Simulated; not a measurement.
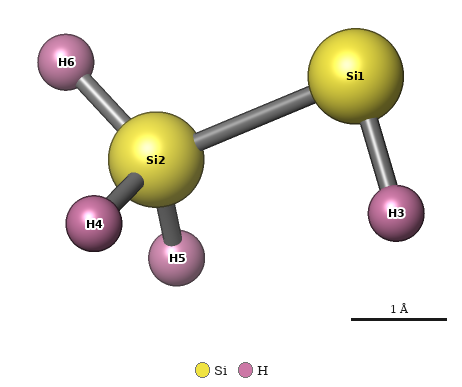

**Figure 1.** The structure (ball-and-stick view, seen at a tilt; atoms are numbered from 1 in the order of the input). Bond lengths as drawn: H–Si 1.50 to 1.53 Å and Si–Si 2.39 Å.

# Single-point calculation, with input and output: Si2H4

The run: single-point calculation of Si2H4. Method and program: PBE/def2-TZVP, RKS.

The geometry was optimised with PBE0/def2-SVP.

**The program's output**
```
Functional definition: PBE
  name "PBE"
  parameter kappa = 0.804
  parameter beta = 0.06672455060314922
  exchange = pbe_x(kappa = kappa, mu = beta*pi^2/3)
  correlation = pbe_c(beta = beta)
680 factors; their error is unknown
mean field evaluation 1: about -15808.7177 eV, gradient 1.8e1 eV
mean field evaluation 2: about -15808.5345 eV, gradient 1.9e1 eV
mean field evaluation 4: about -15810.1868 eV, gradient 8.2e-1 eV
mean field evaluation 8: about -15810.1754 eV, gradient 1.0e-1 eV
mean field evaluation 16: about -15810.1754 eV, gradient 1.4e-5 eV
mean field -15810.17544339 eV, -581.0132310226 hartree, gradient 1.4e-5 eV, S^2 0.000000; 0 other end points of the search recorded, 0 dependent functions left out
reference -15810.17548199 eV, -581.0132324413 hartree; 16, 16 occupied and 82, 82 virtual orbitals, 680 factors
Total energy: -15810.17548199 eV, -581.0132324413 hartree
```

This output came from the following input.

**Input**
```yaml
crystal:
  periodic: [false, false, false]
  atoms:
    - {symbol: Si, position_ang: [-0.045097, 1.246089, -0.484431]}
    - {symbol: Si, position_ang: [0.270911, -0.693869, 0.883056]}
    - {symbol: H, position_ang: [1.458600, 1.203699, -0.788700]}
    - {symbol: H, position_ang: [1.208028, -0.321537, 1.996836]}
    - {symbol: H, position_ang: [0.915611, -1.791596, 0.088071]}
    - {symbol: H, position_ang: [-0.981053, -1.236586, 1.496668]}
basis:
  gaussian:
    orbitals: def2-TZVP
hamiltonian:
  xc: {name: PBE}
```

Run as:
```bash
dft run input.yaml --threads 1 --pin off --max-ram 3480MiB --events-out events.jsonl --progress --plain --runs-dir runs
```

**Results in brief**

```csv
quantity,value
outcome,converged
total energy,−581.013232 hartree
basis functions,98
SCF solution under orbital rotations,stable
hardware,"1 thread of Arm Neoverse V1, 24 GiB of memory available, shared host"
wall time,1.3 s
peak memory,0.1 GiB
```
